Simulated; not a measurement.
Geometry relaxation of Si4H2O9 (part 2 of 2)

Continued. System: Si4H2O9. Method: RKS PBE-D4/def2-SVP. The geometry: GFN2-xTB start.

Geometry of the input (Å):
```
Si 1.1292  -0.2158  -1.0510
Si 0.7037  -0.4897  1.8231
Si -1.9022  0.2634  0.2848
Si -0.9123  1.5730  -2.3006
O  -1.8957  1.0465  -1.1177
O  2.1087  0.1796  1.2696
O  -1.2984  2.5274  -3.3864
O  -3.0691  -0.1485  1.1286
O  0.7031  -2.0844  1.8647
O  0.5261  0.9125  -2.0368
O  -0.3465  0.0293  0.6421
O  0.9463  -1.7071  -1.2039
O  2.1261  0.6140  -0.0641
H  0.8087  -2.6243  1.0747
H  0.3723  0.1241  3.0729
```

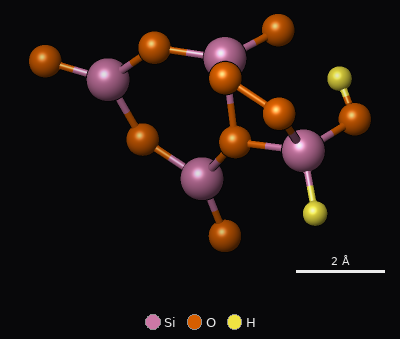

*The geometry at step 9 of the log (ball-and-stick view, seen at a tilt).*

## Trajectory as extended XYZ, continued
```
15
Properties=species:S:1:pos:R:3:forces:R:3 step=4 energy=-49915.68885
Si    1.1190   -0.1986   -0.9657   -0.0086   0.0450   0.1171
Si    0.7281   -0.5833    1.8854    0.1068   0.4525  -0.0165
Si   -1.9490    0.3765    0.3304   -0.0474   0.0359   0.1116
Si   -0.9577    1.5295   -2.4259    0.0500   0.0244   0.0446
O    -1.9531    1.0844   -1.1588    0.0407  -0.0600  -0.0193
O     2.1822    0.1811    1.3603   -0.1704  -0.0369  -0.1491
O    -1.3592    2.4076   -3.6207    0.0211  -0.0846   0.1006
O    -3.1299    0.0541    1.2605    0.1484   0.0248  -0.0942
O     0.6860   -2.2001    1.7498   -0.0328  -0.4891  -0.2387
O     0.5189    0.8545   -2.1026   -0.1213  -0.0002  -0.0317
O    -0.3190    0.1164    0.6502    0.0261  -0.0838  -0.2006
O     1.0944   -1.7500   -1.0340   -0.0730   0.1206   0.1626
O     2.1152    0.7781    0.0031    0.0127  -0.1346   0.1637
H     0.8389   -2.4921    0.8062    0.0566   0.1529   0.1201
H     0.3853   -0.1580    3.2618   -0.0090   0.0330  -0.0703
15
Properties=species:S:1:pos:R:3:forces:R:3 step=5 energy=-49915.71914
Si    1.1112   -0.1874   -0.9372   -0.1752   0.1172   0.2159
Si    0.7259   -0.5974    1.8762    0.0524   0.1371  -0.1181
Si   -1.9405    0.3858    0.3352    0.0107   0.0085   0.0653
Si   -0.9568    1.5235   -2.4204    0.0550  -0.1030   0.0291
O    -1.9562    1.0794   -1.1578    0.0120  -0.0018  -0.0386
O     2.1840    0.1656    1.3675   -0.1055   0.0234  -0.1616
O    -1.3637    2.3755   -3.6294    0.0062   0.0128   0.0284
O    -3.1068    0.0708    1.2829    0.0909   0.0121  -0.0300
O     0.6728   -2.2174    1.7103    0.0585  -0.1481  -0.1057
O     0.5167    0.8427   -2.0983   -0.0458  -0.0002   0.0156
O    -0.3043    0.1215    0.6255    0.0418  -0.0095  -0.1292
O     1.0590   -1.7400   -0.9589    0.0704   0.0421  -0.0136
O     2.1286    0.7846    0.0169   -0.0011  -0.1874   0.1324
H     0.8783   -2.4393    0.7513   -0.0382   0.0448   0.0595
H     0.3518   -0.1679    3.2361   -0.0323   0.0519   0.0508
15
Properties=species:S:1:pos:R:3:forces:R:3 step=6 energy=-49915.73865
Si    1.0929   -0.1768   -0.8993   -0.1489   0.0736   0.1318
Si    0.7219   -0.6079    1.8646    0.0769  -0.1946   0.0442
Si   -1.9316    0.3995    0.3439   -0.0964   0.0417  -0.0827
Si   -0.9634    1.4936   -2.4246    0.1242   0.0336   0.0069
O    -1.9645    1.0680   -1.1594   -0.0586  -0.0453   0.0312
O     2.1822    0.1515    1.3737   -0.0482   0.0334  -0.0406
O    -1.3607    2.3536   -3.6304   -0.0222  -0.0161  -0.0127
O    -3.0783    0.0983    1.3165    0.0504   0.0028   0.0340
O     0.6691   -2.2315    1.6738    0.0314   0.1770  -0.0148
O     0.5129    0.8374   -2.0792   -0.0475  -0.0014  -0.0141
O    -0.2928    0.1259    0.6027    0.1398  -0.0163  -0.1436
O     1.0738   -1.7310   -0.9291    0.0401   0.0155  -0.0525
O     2.1357    0.7832    0.0352    0.0231  -0.0727   0.0282
H     0.8864   -2.4001    0.6997   -0.0348  -0.0379   0.0441
H     0.3163   -0.1637    3.2120   -0.0292   0.0066   0.0407
15
Properties=species:S:1:pos:R:3:forces:R:3 step=7 energy=-49915.74890
Si    1.0726   -0.1628   -0.8715   -0.0361  -0.0537   0.0031
Si    0.7230   -0.6192    1.8622    0.0743  -0.1762   0.1451
Si   -1.9201    0.4032    0.3418   -0.1302   0.0640  -0.1036
Si   -0.9643    1.4924   -2.4224    0.0882  -0.0008  -0.1063
O    -1.9736    1.0586   -1.1648   -0.0695  -0.0277   0.0751
O     2.1809    0.1424    1.3806   -0.0050   0.0345   0.0583
O    -1.3672    2.3269   -3.6443   -0.0232   0.0083   0.0147
O    -3.0422    0.1157    1.3460    0.0526  -0.0086   0.0434
O     0.6684   -2.2390    1.6603    0.0091   0.1745  -0.0811
O     0.5088    0.8442   -2.0650   -0.0184   0.0506  -0.0083
O    -0.2742    0.1231    0.5754    0.0242   0.0198  -0.0415
O     1.0778   -1.7180   -0.9180    0.0188  -0.0187  -0.0567
O     2.1464    0.7769    0.0472    0.0424   0.0276  -0.0162
H     0.8829   -2.3784    0.6742   -0.0225  -0.0814   0.0793
H     0.2809   -0.1660    3.1980   -0.0049  -0.0119  -0.0053
15
Properties=species:S:1:pos:R:3:forces:R:3 step=8 energy=-49915.75452
Si    1.0672   -0.1607   -0.8653   -0.0025  -0.0358  -0.0143
Si    0.7243   -0.6271    1.8654    0.0109  -0.0146   0.0736
Si   -1.9197    0.4138    0.3401   -0.0048   0.0507  -0.0822
Si   -0.9686    1.4834   -2.4326    0.0661  -0.0008   0.0306
O    -1.9824    1.0576   -1.1692   -0.0118  -0.0096  -0.0264
O     2.1747    0.1511    1.3942   -0.0017   0.0280   0.0530
O    -1.3713    2.3191   -3.6528   -0.0432   0.0109  -0.0300
O    -3.0257    0.1420    1.3647    0.0004  -0.0203   0.0721
O     0.6747   -2.2419    1.6512   -0.0260   0.0649   0.0460
O     0.5062    0.8497   -2.0614   -0.0049   0.0147   0.0232
O    -0.2703    0.1216    0.5665   -0.0337  -0.0257   0.0135
O     1.0872   -1.7159   -0.9271    0.0103   0.0065  -0.0425
O     2.1467    0.7760    0.0562    0.0284   0.0167  -0.0492
H     0.8921   -2.3881    0.6709    0.0025  -0.0575  -0.0365
H     0.2649   -0.1806    3.1991    0.0099  -0.0281  -0.0309
15
Properties=species:S:1:pos:R:3:forces:R:3 step=9 energy=-49915.75744
Si    1.0651   -0.1591   -0.8635    0.0753  -0.0373  -0.0094
Si    0.7217   -0.6306    1.8696    0.0165   0.0515  -0.0373
Si   -1.9151    0.4252    0.3381   -0.2018   0.0121   0.1137
Si   -0.9696    1.4804   -2.4377    0.0042   0.0918  -0.1305
O    -1.9878    1.0559   -1.1762   -0.0172  -0.0255   0.0270
O     2.1639    0.1710    1.4120   -0.0365   0.0040   0.0171
O    -1.3828    2.3035   -3.6669    0.0159  -0.0776   0.1063
O    -3.0032    0.1701    1.3928    0.1537   0.0282  -0.1247
O     0.6753   -2.2434    1.6474   -0.0021  -0.0230  -0.0504
O     0.5063    0.8607   -2.0544   -0.0034   0.0283   0.0166
O    -0.2684    0.1161    0.5581    0.0149  -0.0649   0.0257
O     1.1040   -1.7124   -0.9532   -0.0283   0.0033   0.0300
O     2.1511    0.7732    0.0608   -0.0089  -0.0127   0.0011
H     0.8949   -2.4099    0.6710   -0.0048   0.0359   0.0456
H     0.2444   -0.2006    3.2020    0.0225  -0.0141  -0.0308
15
Properties=species:S:1:pos:R:3:forces:R:3 step=10 energy=-49915.75751
Si    1.0758   -0.1542   -0.8610    0.0039  -0.0359   0.0295
Si    0.7158   -0.6415    1.8624    0.0491   0.1704   0.0467
Si   -1.9168    0.4316    0.3387   -0.1548  -0.0215   0.1242
Si   -0.9661    1.4710   -2.4402   -0.0472   0.0958  -0.0950
O    -1.9898    1.0470   -1.1816   -0.0126  -0.0224   0.0376
O     2.1485    0.1924    1.4310   -0.0471  -0.0355  -0.0513
O    -1.3904    2.2831   -3.6722    0.0327  -0.0659   0.0704
O    -2.9924    0.1928    1.4106    0.1513   0.0417  -0.1556
O     0.6663   -2.2511    1.6347    0.0188  -0.0780  -0.0886
O     0.5139    0.8734   -2.0427    0.0126   0.0212  -0.0319
O    -0.2721    0.0989    0.5479    0.0029  -0.0026   0.0609
O     1.1101   -1.7075   -0.9533    0.0124  -0.0139  -0.0028
O     2.1535    0.7771    0.0713    0.0077  -0.0221   0.0121
H     0.8786   -2.4064    0.6536    0.0063   0.0060   0.0518
H     0.2651   -0.2064    3.2007   -0.0360  -0.0371  -0.0079
15
Properties=species:S:1:pos:R:3:forces:R:3 step=11 energy=-49915.75854
Si    1.0732   -0.1574   -0.8615   -0.0293  -0.0114  -0.0430
Si    0.7164   -0.6366    1.8663   -0.0361  -0.0127  -0.0211
Si   -1.9169    0.4382    0.3405    0.2260   0.0373  -0.1891
Si   -0.9674    1.4780   -2.4390    0.0297  -0.1161   0.1109
O    -1.9922    1.0506   -1.1797    0.0281   0.0102  -0.0018
O     2.1455    0.1948    1.4325    0.0215   0.0101  -0.0492
O    -1.3951    2.2732   -3.6755   -0.0317   0.0816  -0.1075
O    -2.9827    0.2041    1.4099   -0.2140  -0.0356   0.2002
O     0.6732   -2.2489    1.6326    0.0150   0.0078   0.0159
O     0.5123    0.8750   -2.0440   -0.0055   0.0098   0.0275
O    -0.2716    0.1020    0.5523   -0.0139  -0.0079  -0.0077
O     1.1133   -1.7098   -0.9636   -0.0062   0.0057   0.0123
O     2.1553    0.7710    0.0683    0.0086  -0.0043   0.0645
H     0.8932   -2.4139    0.6582    0.0061   0.0332  -0.0042
H     0.2434   -0.2203    3.2027    0.0017  -0.0076  -0.0076
15
Properties=species:S:1:pos:R:3:forces:R:3 step=12 energy=-49915.76009
Si    1.0717   -0.1589   -0.8610    0.0031   0.0090  -0.0219
Si    0.7156   -0.6372    1.8652   -0.0194  -0.0172   0.0193
Si   -1.9174    0.4392    0.3419   -0.0122   0.0038   0.0307
Si   -0.9679    1.4722   -2.4408   -0.0104   0.0130  -0.0034
O    -1.9903    1.0516   -1.1783    0.0090  -0.0028  -0.0114
O     2.1466    0.1903    1.4299    0.0184   0.0122  -0.0212
O    -1.3919    2.2767   -3.6758    0.0021  -0.0109   0.0045
O    -2.9909    0.2102    1.4130    0.0163   0.0069  -0.0203
O     0.6792   -2.2488    1.6298    0.0004   0.0102   0.0574
O     0.5117    0.8712   -2.0445    0.0035   0.0008   0.0126
O    -0.2731    0.1019    0.5536   -0.0124  -0.0114  -0.0084
O     1.1113   -1.7113   -0.9588    0.0006  -0.0026  -0.0019
O     2.1527    0.7717    0.0695   -0.0060  -0.0067   0.0188
H     0.9029   -2.4044    0.6551    0.0066  -0.0064  -0.0517
H     0.2398   -0.2243    3.2013    0.0006   0.0021  -0.0030
15
Properties=species:S:1:pos:R:3:forces:R:3 step=13 energy=-49915.76038
Si    1.0723   -0.1577   -0.8615    0.0039   0.0007   0.0021
Si    0.7145   -0.6407    1.8659    0.0000   0.0130   0.0064
Si   -1.9172    0.4433    0.3437   -0.0046  -0.0049   0.0188
Si   -0.9680    1.4711   -2.4418   -0.0143   0.0119  -0.0060
O    -1.9895    1.0517   -1.1784    0.0048   0.0001  -0.0014
O     2.1447    0.1904    1.4316    0.0061   0.0008  -0.0115
O    -1.3936    2.2708   -3.6793    0.0035  -0.0092   0.0041
O    -2.9911    0.2189    1.4152    0.0140   0.0096  -0.0160
O     0.6831   -2.2518    1.6296    0.0066  -0.0073  -0.0252
O     0.5124    0.8738   -2.0432    0.0054   0.0029   0.0049
O    -0.2743    0.0980    0.5535   -0.0163  -0.0131  -0.0024
O     1.1138   -1.7101   -0.9610   -0.0009  -0.0033   0.0045
O     2.1497    0.7734    0.0725   -0.0019  -0.0025   0.0062
H     0.9040   -2.4040    0.6514   -0.0016   0.0022   0.0154
H     0.2394   -0.2273    3.2020   -0.0048  -0.0009   0.0001
```

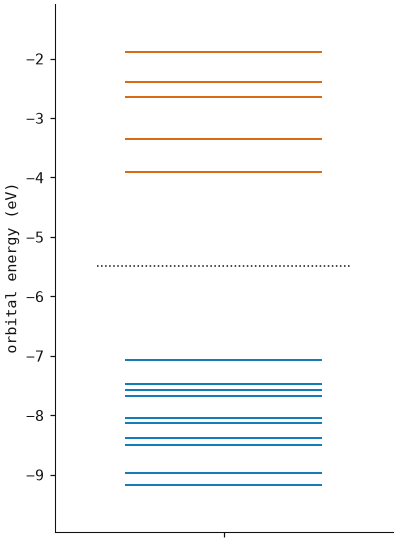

*Orbital energies near the frontier; the dotted line parts filled from empty levels, and levels within 0.02 eV of each other stand side by side.*

Highest filled −7.07 eV, lowest empty −3.92 eV, 3.15 eV apart.

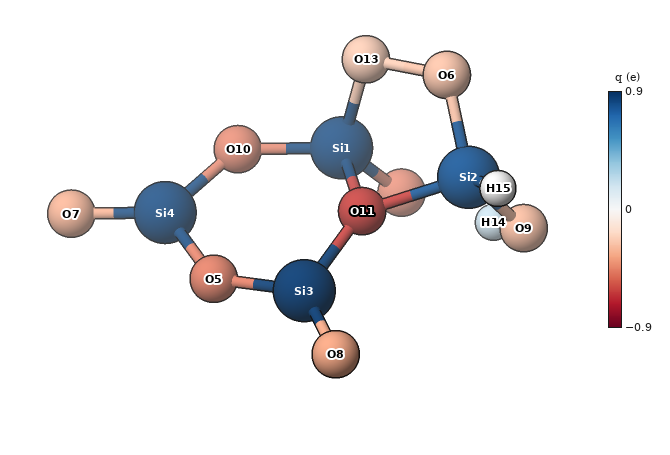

*Mulliken charges, as the colour of each atom (ball-and-stick view, seen at a tilt; atoms are numbered from 1 in the order of the input).*

By element: Si +0.77 to +0.85, O −0.61 to −0.25 and H 0.00 to +0.22 e.

Run time: the PBE-D4/def2-SVP relaxation behind this (15 atoms in its input) needed 65 s on 6 threads of Intel Xeon at 2.5 GHz. Launch command: `dft run in.yaml --threads 6 --pin off --events-out ev --progress --plain --max-ram 7833MiB`. The host was shared with other jobs. The program was a development build.
